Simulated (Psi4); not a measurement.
## Run report: CH6FNSi, energy and gradient calculation

CH6FNSi, SMILES NC(F)[SiH3], computed with HF/6-311+G**, RHF (Psi4 1.11).

The geometry comes from this level: PBE0-D4/def2-TZVP.

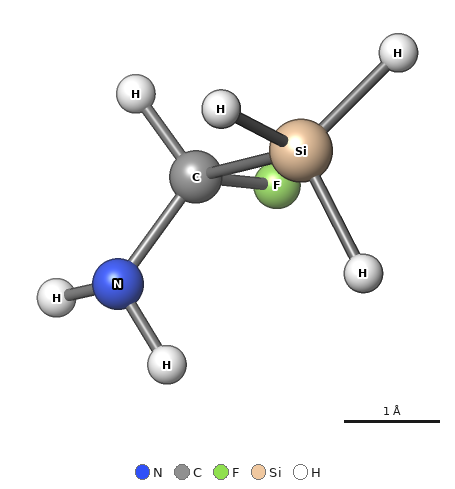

Figure 1. The structure (ball-and-stick view, seen at a tilt).

## The input (job.in)
```
memory 1.6 GB

molecule {
  N     -0.709300     1.106200    -0.683700
  C      0.455500     0.478500    -0.215300
  F      1.309800     0.039200    -1.266300
  Si     0.043500    -1.040200     0.858700
  H     -1.314600     0.492200    -1.210300
  H     -0.533600     1.953500    -1.206700
  H      1.050900     1.206200     0.345400
  H     -0.942300    -1.872100     0.117600
  H     -0.551100    -0.588800     2.142400
  H      1.274200    -1.825900     1.121100
  symmetry c1
}

set {
  basis 6-311+G**
  scf_type df
  guess huckel
}

E = gradient("hf")
```

Command:
```bash
psi4 -i job.in -o job.out -n 1
```

## Log
```
Psi4 1.11 release

gradient() will perform analytic gradient computation.

   => Loading Basis Set <=

    Name: 6-311+G**
    Role: ORBITAL
    Keyword: BASIS

         ---------------------------------------------------------
                                   SCF
                              RHF Reference
                        1 Threads,   1525 MiB Core
         ---------------------------------------------------------

  ==> Geometry <==

    Molecular point group: c1
    Full point group: C1

    Geometry (in Angstrom), charge = 0, multiplicity = 1:

       Center              X                  Y                   Z               Mass
    ------------   -----------------  -----------------  -----------------  -----------------
         N           -0.970105794777     1.204453647012    -0.546128380375    14.003074004430
         C            0.194694205223     0.576753647012    -0.077728380375    12.000000000000
         F            1.048994205223     0.137453647012    -1.128728380375    18.998403162730
         SI          -0.217305794777    -0.941946352988     0.996271619625    27.976926534650
         H           -1.575405794777     0.590453647012    -1.072728380375     1.007825032230
         H           -0.794405794777     2.051753647012    -1.069128380375     1.007825032230
         H            0.790094205223     1.304453647012     0.482971619625     1.007825032230
         H           -1.203105794777    -1.773846352988     0.255171619625     1.007825032230
         H           -0.811905794777    -0.490546352988     2.279971619625     1.007825032230
         H            1.013394205223    -1.727646352988     1.258671619625     1.007825032230

  Running in c1 symmetry.

  Rotational constants: A =      0.27849  B =      0.14197  C =      0.10401 [cm^-1]
  Rotational constants: A =   8348.77555  B =   4256.23565  C =   3118.17627 [MHz]
  Nuclear repulsion =  174.175127262090541

  Charge       = 0
  Multiplicity = 1
  Electrons    = 42
  Nalpha       = 21
  Nbeta        = 21

  ==> Algorithm <==

  SCF Algorithm Type is DF.
  DIIS enabled.
  MOM disabled.
  Fractional occupation disabled.
  Guess Type is HUCKEL.
  Energy threshold   = 1.00e-08
  Density threshold  = 1.00e-08
  Integral threshold = 1.00e-12

  ==> Primary Basis <==

  Basis Set: 6-311+G**
    Blend: 6-311+G**
    Number of shells: 68
    Number of basis functions: 132
    Number of Cartesian functions: 136
    Spherical Harmonics?: true
    Max angular momentum: 2

   => Loading Basis Set <=

    Name: (6-311+G** AUX)
    Role: JKFIT
    Keyword: DF_BASIS_SCF

  ==> Integral Setup <==

  DFHelper Memory: AOs need 0.087 GiB; user supplied 1.118 GiB.
  SCF_SUBTYPE=INCORE selected. In-core MEM_DF algorithm will be used.
  Using in-core AOs.

  ==> MemDFJK: Density-Fitted J/K Matrices <==

    J tasked:                   Yes
    K tasked:                   Yes
    wK tasked:                   No
    Memory [MiB]:              1144
    Algorithm:                 Core
    Schwarz Cutoff:           1E-12
    Mask sparsity (%):       2.4564
    Fitting Condition:        1E-10

   => Auxiliary Basis Set <=

  Basis Set: (6-311+G** AUX)
    Blend: HEAVY-AUG-CC-PVTZ-JKFIT
    Number of shells: 192
    Number of basis functions: 638
    Number of Cartesian functions: 783
    Spherical Harmonics?: true
    Max angular momentum: 4

  Minimum eigenvalue in the overlap matrix is 4.1395143161E-04.
  Reciprocal condition number of the overlap matrix is 4.5975413986E-05.
    Using symmetric orthogonalization.

  ==> Pre-Iterations <==

   -------------------------------------------------------
    Irrep   Nso     Nmo     Nalpha   Nbeta   Ndocc  Nsocc
   -------------------------------------------------------
     A        132     132      21      21      21       0
   -------------------------------------------------------
    Total     132     132      21      21      21       0
   -------------------------------------------------------

  ==> Iterations <==

                           Total Energy        Delta E     RMS |[F,P]|

   @DF-RHF iter   1:  -483.02312701668143   -4.83023e+02   1.35339e-02 ADIIS/DIIS
   @DF-RHF iter   2:  -484.08033641621671   -1.05721e+00   4.61442e-03 ADIIS/DIIS
   @DF-RHF iter   3:  -484.20618468061406   -1.25848e-01   1.97229e-03 ADIIS/DIIS
   @DF-RHF iter   4:  -484.23058367006178   -2.43990e-02   3.26214e-04 ADIIS/DIIS
   @DF-RHF iter   5:  -484.23170287760217   -1.11921e-03   1.01931e-04 ADIIS/DIIS
   @DF-RHF iter   6:  -484.23184788808953   -1.45010e-04   2.04137e-05 DIIS
   @DF-RHF iter   7:  -484.23185496328040   -7.07519e-06   6.04581e-06 DIIS
   @DF-RHF iter   8:  -484.23185567331620   -7.10036e-07   1.55542e-06 DIIS
   @DF-RHF iter   9:  -484.23185573859365   -6.52774e-08   4.33960e-07 DIIS
   @DF-RHF iter  10:  -484.23185574277875   -4.18510e-09   1.81185e-07 DIIS
   @DF-RHF iter  11:  -484.23185574328966   -5.10909e-10   3.28836e-08 DIIS
   @DF-RHF iter  12:  -484.23185574332012   -3.04681e-11   7.91393e-09 DIIS
  Energy and wave function converged.

  ==> Post-Iterations <==

    Orbital Energies [Eh]
    ---------------------

    Doubly Occupied:

       1A    -68.782977     2A    -26.267343     3A    -15.568620
       4A    -11.329096     5A     -6.130570     6A     -4.237348
       7A     -4.237301     8A     -4.237176     9A     -1.573967
      10A     -1.212818    11A     -0.906216    12A     -0.753833
      13A     -0.704787    14A     -0.688664    15A     -0.656015
      16A     -0.638879    17A     -0.556583    18A     -0.489968
      19A     -0.488610    20A     -0.456211    21A     -0.432036

    Virtual:

      22A      0.060937    23A      0.069160    24A      0.077060
      25A      0.087268    26A      0.100790    27A      0.114381
      28A      0.129354    29A      0.159108    30A      0.167020
      31A      0.179712    32A      0.194247    33A      0.208564
      34A      0.219210    35A      0.229046    36A      0.265999
      37A      0.288015    38A      0.299254    39A      0.322549
      40A      0.342368    41A      0.358850    42A      0.376610
      43A      0.377340    44A      0.389106    45A      0.427338
      46A      0.440721    47A      0.452717    48A      0.470618
      49A      0.533669    50A      0.551711    51A      0.558415
      52A      0.595666    53A      0.640709    54A      0.670042
      55A      0.681773    56A      0.739666    57A      0.765746
      58A      0.803240    59A      0.848461    60A      0.895309
      61A      0.972053    62A      0.989675    63A      1.015813
      64A      1.047006    65A      1.052626    66A      1.089673
      67A      1.114315    68A      1.203880    69A      1.361003
      70A      1.380355    71A      1.407283    72A      1.463506
      73A      1.492669    74A      1.526629    75A      1.541300
      76A      1.626445    77A      1.650004    78A      1.690557
      79A      1.706478    80A      1.731310    81A      1.756838
      82A      1.819014    83A      1.845976    84A      1.868253
      85A      1.895093    86A      1.911385    87A      1.943170
      88A      2.029552    89A      2.061394    90A      2.080319
      91A      2.133744    92A      2.173381    93A      2.225244
      94A      2.326488    95A      2.349808    96A      2.406876
      97A      2.416905    98A      2.457684    99A      2.719334
     100A      2.855288   101A      2.872587   102A      2.921640
     103A      2.936546   104A      2.963427   105A      3.005758
     106A      3.047735   107A      3.065584   108A      3.114945
     109A      3.302798   110A      3.372495   111A      3.433372
     112A      3.670548   113A      3.940840   114A      4.258978
     115A      4.265326   116A      4.363970   117A      4.470699
     118A      4.597594   119A      5.113517   120A      5.227197
     121A      5.429759   122A      6.191984   123A      7.006624
     124A      7.029896   125A      7.233791   126A     12.315182
     127A     12.319998   128A     12.334668   129A     24.854296
     130A     37.020467   131A     68.804932   132A    143.987916

    Final Occupation by Irrep:
              A
    DOCC [    21 ]
    NA   [    21 ]
    NB   [    21 ]

  @DF-RHF Final Energy:  -484.23185574332012

   => Energetics <=

    Nuclear Repulsion Energy =            174.1751272620905411
    One-Electron Energy =               -1016.1159298207167012
    Two-Electron Energy =                 357.7089468153060352
    Total Energy =                       -484.2318557433201249

Computation Completed

Properties will be evaluated at   0.000000,   0.000000,   0.000000 [a0]

Properties computed using the SCF density matrix

 Multipole Moments:

 ------------------------------------------------------------------------------------
     Multipole            Electronic (a.u.)      Nuclear  (a.u.)        Total (a.u.)
 ------------------------------------------------------------------------------------

 L = 1.  Multiply by 2.5417464519 to convert [e a0] to [Debye]
 Dipole X            :          3.0081170           -3.4114156           -0.4032986
 Dipole Y            :          0.4916974           -0.1962421            0.2954554
 Dipole Z            :         -2.9038075            3.0895284            0.1857210
 Magnitude           :                                                    0.5333253

 ------------------------------------------------------------------------------------

	total time  =          1 seconds =       0.02 minutes

         ------------------------------------------------------------
                                   SCF GRAD
         ------------------------------------------------------------

  ==> Geometry <==

    Molecular point group: c1
    Full point group: C1

    Geometry (in Angstrom), charge = 0, multiplicity = 1:

       Center              X                  Y                   Z               Mass
    ------------   -----------------  -----------------  -----------------  -----------------
         N           -0.970105794777     1.204453647012    -0.546128380375    14.003074004430
         C            0.194694205223     0.576753647012    -0.077728380375    12.000000000000
         F            1.048994205223     0.137453647012    -1.128728380375    18.998403162730
         SI          -0.217305794777    -0.941946352988     0.996271619625    27.976926534650
         H           -1.575405794777     0.590453647012    -1.072728380375     1.007825032230
         H           -0.794405794777     2.051753647012    -1.069128380375     1.007825032230
         H            0.790094205223     1.304453647012     0.482971619625     1.007825032230
         H           -1.203105794777    -1.773846352988     0.255171619625     1.007825032230
         H           -0.811905794777    -0.490546352988     2.279971619625     1.007825032230
         H            1.013394205223    -1.727646352988     1.258671619625     1.007825032230

  Nuclear repulsion =  174.175127262090541

  ==> Basis Set <==

  Basis Set: 6-311+G**
    Blend: 6-311+G**
    Number of shells: 68
    Number of basis functions: 132
    Number of Cartesian functions: 136
    Spherical Harmonics?: true
    Max angular momentum: 2

  ==> DFJKGrad: Density-Fitted SCF Gradients <==

    Gradient:                    1
    J tasked:                  Yes
    K tasked:                  Yes
    wK tasked:                  No
    Integrals threads:           1
    Memory [MiB]:             1144
    Schwarz Cutoff:          1E-12
    Fitting Condition:       1E-10

   => Auxiliary Basis Set <=

  Basis Set: (6-311+G** AUX)
    Blend: HEAVY-AUG-CC-PVTZ-JKFIT
    Number of shells: 192
    Number of basis functions: 638
    Number of Cartesian functions: 783
    Spherical Harmonics?: true
    Max angular momentum: 4

  -Total Gradient:
     Atom            X                  Y                   Z
    ------   -----------------  -----------------  -----------------
       1        0.006123591417    -0.004451737606     0.013569861763
       2       -0.013525401082    -0.000338132136    -0.001071772230
       3        0.008785364299    -0.005293450209    -0.007966484130
       4        0.000617844527     0.005815723265    -0.002324187117
       5       -0.006763241078    -0.007587367299    -0.004497938804
       6        0.002154474059     0.009841557590    -0.004934146176
       7        0.003661143749     0.005279423520     0.005688644072
       8       -0.002194997679    -0.001759580248    -0.001808783897
       9       -0.001570381276     0.000520656469     0.002981868757
      10        0.002711603061    -0.002027093345     0.000362937763

	total time  =          1 seconds =       0.02 minutes

    Psi4 run time: 0:00:02.38
```

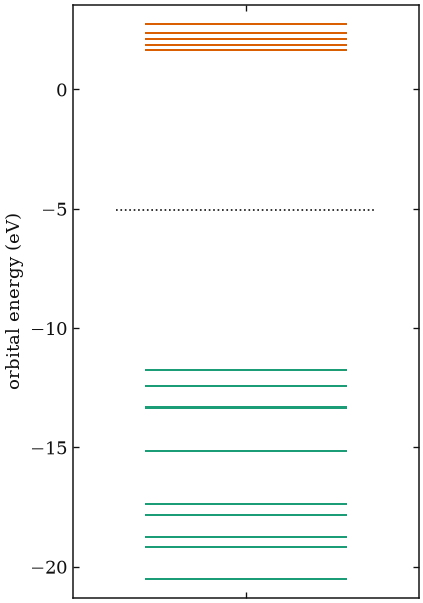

Figure 2. Orbital energies near the frontier; the dotted line parts filled from empty levels, and levels within 0.02 eV of each other stand side by side. Highest filled −11.76 eV, lowest empty 1.66 eV, 13.42 eV apart.

## Results in brief

- outcome: converged
- total energy: −484.231856 hartree
- basis functions: 132
- largest force: 0.799 eV/Å
- HOMO: −11.76 eV
- LUMO: 1.66 eV
- dipole moment: 1.36 D
- hardware: 1 thread of Intel Xeon (Granite Rapids), 16 GiB of memory available, shared host
- wall time: 3.3 s
- peak memory: 0.31 GiB
